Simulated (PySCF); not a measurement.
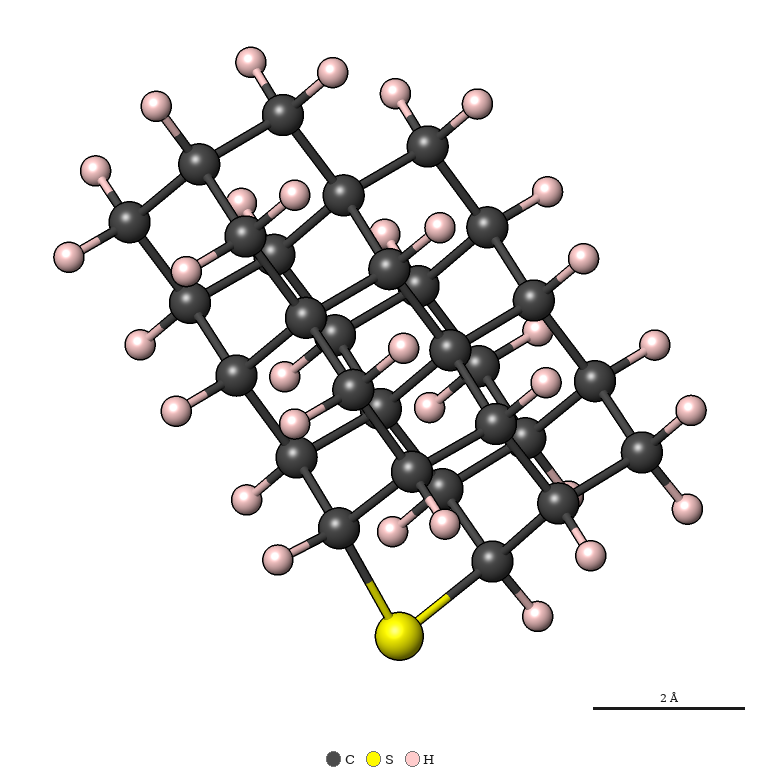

**Figure 1.** The input geometry (ball-and-stick view, seen at a tilt).

**C29H32S: NMR shielding calculation**

- system: C29H32S
- method: GIAO KT3/pcSseg-1 NMR shielding, non-relativistic, gas phase (PySCF 2.14.0)

The geometry comes from this level: GFN2-xTB. Figures and captions count atoms from 1; the log counts them from 0 in places.

**Input**
```
{"job": {"kind": "nmr", "xc": "KT3", "basis": "pcSseg-1", "pop": false}, "charge": 0, "multiplicity": 1}
C     -0.875176     0.011432    -0.730267
C      0.897740    -1.747650    -0.739945
C     -0.848496    -1.755537    -2.510129
C      0.902426     0.009091    -2.498818
C      0.030244    -0.870851    -3.388426
C      0.018547    -2.643331    -1.613012
C     -1.745630    -0.887950    -1.621522
C     -0.849436    -3.533136    -0.725603
C     -2.619195    -1.814379    -0.785648
C     -0.848695     0.008497     2.814215
C     -0.889174    -1.746284     1.029816
C      0.898766     0.025291     1.032920
C      0.014096    -0.869033     0.154078
C     -1.748084    -2.652151     0.141280
C     -1.747927    -0.857155     1.934299
C     -2.619054     0.068957     1.096662
C      0.903512     1.778771    -0.721391
C      0.026584     0.891104    -1.606756
C      0.917825     1.792975     2.808994
C     -0.847338     1.787608     1.038887
C      0.919955     3.558739     1.045787
C      0.040171     2.673915     0.166696
C      0.028488     0.904890     1.936418
C     -1.744411     0.902341     0.169844
C      2.675116     0.014141    -0.727750
C      1.790798    -0.861490    -1.608991
C      2.676539     1.790111     1.047833
C      1.801754     0.903071     0.158600
C      1.798755     2.675310     1.928345
S     -3.855162    -0.873193     0.156882
H      1.530004    -2.378195    -0.101692
H     -1.479780    -2.387770    -3.146111
H      1.534519     0.649408    -3.125618
H     -0.595790    -0.246175    -4.030082
H      0.657675    -1.492185    -4.032223
H      0.657293    -3.273727    -2.242626
H     -2.389335    -0.258474    -2.248687
H     -1.462087    -4.195604    -1.341822
H     -0.215682    -4.155463    -0.089186
H     -3.206314    -2.465195    -1.439934
H     -0.216482    -0.629025     3.437529
H     -1.461143     0.624160     3.478138
H     -0.262116    -2.382997     1.667955
H      1.528588    -0.617038     1.662475
H     -2.389416    -3.277668     0.772860
H     -2.389177    -1.487686     2.560972
H     -3.204237     0.724729     1.747624
H      1.532470     2.407992    -1.363416
H     -0.603558     1.528584    -2.240524
H      0.292503     2.414821     3.454509
H      1.542408     1.166905     3.451173
H     -1.481723     2.424081     1.668562
H      0.293425     4.202660     1.667420
H      1.544317     4.199943     0.419433
H     -0.595099     3.304419    -0.467328
H     -2.387159     1.532570    -0.458092
H      3.317421    -0.613290    -0.103585
H      3.322277     0.636554    -1.351534
H      2.423048    -1.497361    -2.240338
H      3.323540     2.410383     0.422473
H      3.317723     1.162785     1.672524
H      2.432619     3.305560     2.561793
```

The first line tells a small driver script what to run in PySCF; the rest is the geometry in Å.

Hardware: 2 CPU threads, shared host.

Launched with:
```bash
OMP_NUM_THREADS=2 python <driver script> task.json out
```

**The program's output**
```
start: PBE on a coarse grid of 47442 points
cycle   1  E = -1520.2856506454  dE =  4.859e+00  |g| = 1.051e+00  |ddm| = 8.540e+00
cycle   2  E = -1519.4335013755  dE =  8.521e-01  |g| = 2.153e+00  |ddm| = 4.314e+00
cycle   3  E = -1520.5617701658  dE = -1.128e+00  |g| = 4.296e-01  |ddm| = 3.882e+00
cycle   4  E = -1520.5988132003  dE = -3.704e-02  |g| = 1.161e-01  |ddm| = 8.907e-01
cycle   5  E = -1520.6016323998  dE = -2.819e-03  |g| = 3.484e-02  |ddm| = 1.772e-01
cycle   6  E = -1520.6018488338  dE = -2.164e-04  |g| = 1.756e-02  |ddm| = 7.503e-02
cycle   7  E = -1520.6019183087  dE = -6.947e-05  |g| = 3.255e-03  |ddm| = 2.731e-02
final grid: 419827 points
cycle   8  E = -1544.0339925925  dE = -7.466e-02  |g| = 1.317e-01  |ddm| = 9.466e-01
cycle   9  E = -1544.0333919854  dE =  6.006e-04  |g| = 1.018e-01  |ddm| = 2.224e-01
cycle  10  E = -1544.0344803999  dE = -1.088e-03  |g| = 5.845e-02  |ddm| = 2.298e-01
cycle  11  E = -1544.0353296651  dE = -8.493e-04  |g| = 1.310e-02  |ddm| = 1.138e-01
cycle  12  E = -1544.0353721540  dE = -4.249e-05  |g| = 2.029e-03  |ddm| = 2.556e-02
cycle  13  E = -1544.0353728476  dE = -6.936e-07  |g| = 8.709e-04  |ddm| = 4.156e-03
cycle  14  E = -1544.0353720119  dE =  8.357e-07  |g| = 2.711e-04  |ddm| = 1.793e-03
cycle  15  E = -1544.0353710321  dE =  9.798e-07  |g| = 9.679e-05  |ddm| = 5.886e-04
converged SCF energy = -1544.0353710321

GIAO shielding tensors (ppm)
atom      isotropic    diamagn.    paramagn.     s11        s22        s33       span
  0 C      145.289     231.741     -86.452    142.901    145.542    147.423      4.522
  1 C      133.099     231.997     -98.898    123.091    130.744    145.462     22.371
  2 C      139.978     247.669    -107.691    131.088    141.139    147.707     16.618
  3 C      141.802     242.449    -100.647    132.823    140.895    151.687     18.864
  4 C      141.695     248.641    -106.946    136.190    142.870    146.025      9.834
  5 C      142.366     245.480    -103.114    132.339    142.328    152.430     20.091
  6 C      132.925     233.284    -100.359    118.635    128.615    151.526     32.891
  7 C      139.664     249.604    -109.940    134.043    140.515    144.434     10.391
  8 C      135.082     247.806    -112.725    128.968    136.411    139.867     10.899
  9 C      133.000     242.686    -109.686    123.689    127.296    148.014     24.325
 10 C      133.827     232.174     -98.347    123.424    132.368    145.690     22.266
 11 C      126.102     229.652    -103.550    117.909    121.355    139.043     21.134
 12 C      144.218     232.466     -88.248    141.715    142.437    148.502      6.787
 13 C      140.320     244.970    -104.650    127.429    137.542    155.989     28.560
 14 C      139.489     243.809    -104.319    124.542    137.412    156.514     31.972
 15 C      135.303     242.601    -107.297    129.133    136.539    140.238     11.105
 16 C      134.438     239.112    -104.674    126.873    130.279    146.162     19.289
 17 C      133.751     232.853     -99.102    123.969    130.380    146.902     22.934
 18 C      136.156     242.903    -106.747    126.937    131.014    150.516     23.580
 19 C      132.793     240.357    -107.563    124.972    130.494    142.914     17.942
 20 C      142.449     249.963    -107.514    137.865    143.427    146.056      8.191
 21 C      141.172     240.551     -99.379    134.308    137.780    151.427     17.118
 22 C      149.052     241.916     -92.864    145.803    149.781    151.572      5.768
 23 C      132.357     231.921     -99.563    117.649    126.816    152.606     34.957
 24 C      134.900     241.970    -107.069    125.457    129.362    149.882     24.425
 25 C      140.984     243.530    -102.547    132.946    137.934    152.071     19.124
 26 C      135.878     242.459    -106.580    126.901    130.264    150.470     23.569
 27 C      148.512     241.427     -92.915    145.686    149.256    150.593      4.907
 28 C      149.638     250.953    -101.315    144.402    145.897    158.614     14.212
 29 S      418.016    1057.236    -639.220    258.087    483.765    512.196    254.109
 30 H       30.443      31.597      -1.154     26.741     29.979     34.608      7.866
 31 H       29.987      32.718      -2.731     25.246     28.211     36.504     11.258
 32 H       30.040      31.646      -1.606     24.804     28.701     36.614     11.810
 33 H       29.714      30.034      -0.320     25.974     26.864     36.304     10.331
 34 H       29.839      29.871      -0.032     25.504     26.985     37.027     11.523
 35 H       30.138      32.062      -1.924     25.335     28.158     36.922     11.588
 36 H       29.756      31.164      -1.407     25.993     29.200     34.076      8.083
 37 H       29.748      30.185      -0.437     25.570     26.943     36.731     11.161
 38 H       29.802      30.167      -0.365     26.254     26.739     36.413     10.158
 39 H       29.297      32.854      -3.557     23.833     28.564     35.495     11.663
 40 H       30.309      30.254       0.055     26.359     28.780     35.789      9.430
 41 H       30.210      30.696      -0.486     25.743     28.948     35.940     10.197
 42 H       30.288      31.421      -1.133     26.526     29.898     34.440      7.914
 43 H       30.847      33.025      -2.178     29.589     30.167     32.784      3.195
 44 H       29.480      31.609      -2.129     24.538     27.852     36.051     11.513
 45 H       29.446      31.402      -1.955     24.166     28.080     36.092     11.926
 46 H       29.305      31.074      -1.769     23.477     29.297     35.140     11.663
 47 H       30.281      33.888      -3.608     26.123     29.582     35.138      9.015
 48 H       30.445      32.057      -1.612     26.843     29.614     34.878      8.035
 49 H       30.390      30.231       0.159     26.211     28.728     36.232     10.020
 50 H       30.304      29.953       0.351     26.526     28.545     35.840      9.314
 51 H       30.252      34.354      -4.102     26.126     29.807     34.822      8.696
 52 H       29.871      29.945      -0.075     26.136     26.757     36.718     10.583
 53 H       29.870      29.919      -0.049     26.189     26.721     36.699     10.510
 54 H       30.034      31.403      -1.369     25.199     28.695     36.208     11.009
 55 H       29.950      30.875      -0.925     25.897     29.596     34.356      8.459
 56 H       30.289      30.190       0.099     26.318     28.774     35.774      9.455
 57 H       30.273      30.496      -0.223     25.833     28.808     36.177     10.344
 58 H       30.013      32.038      -2.025     24.818     28.383     36.837     12.018
 59 H       30.359      30.085       0.274     26.186     28.717     36.174      9.988
 60 H       30.309      29.909       0.400     26.584     28.527     35.816      9.232
 61 H       29.843      28.500       1.343     25.406     25.657     38.467     13.061
```

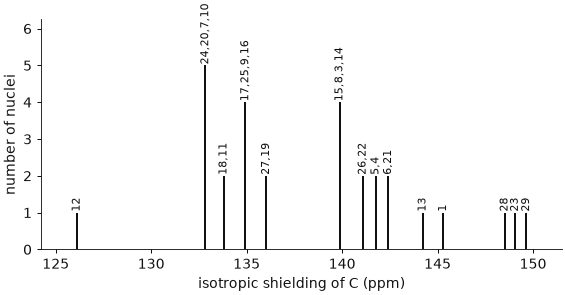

**Figure 2.** Isotropic shieldings of the carbon nuclei in this fixed geometry, labelled by atom number; shielding grows to the right, so chemical shift grows to the left. The least shielded is C12 (126.1 ppm), the most shielded C29 (149.6 ppm).

**Results in brief**

| quantity | value |
| --- | --- |
| outcome | converged |
| total energy | −1544.035371 hartree |
| HOMO | −4.83 eV |
| LUMO | 0.06 eV |
| dipole moment | 2.03 D |
| isotropic shielding, C | 126.1 to 149.6 ppm |
| isotropic shielding, S | 418.0 ppm |
| isotropic shielding, H | 29.3 to 30.8 ppm |
| wall time | 74 s (CPU time 2.4 min) |
| peak memory | 1.7 GiB |

Hardware: 2 threads of AMD EPYC 9R45. The machine was shared with other jobs.
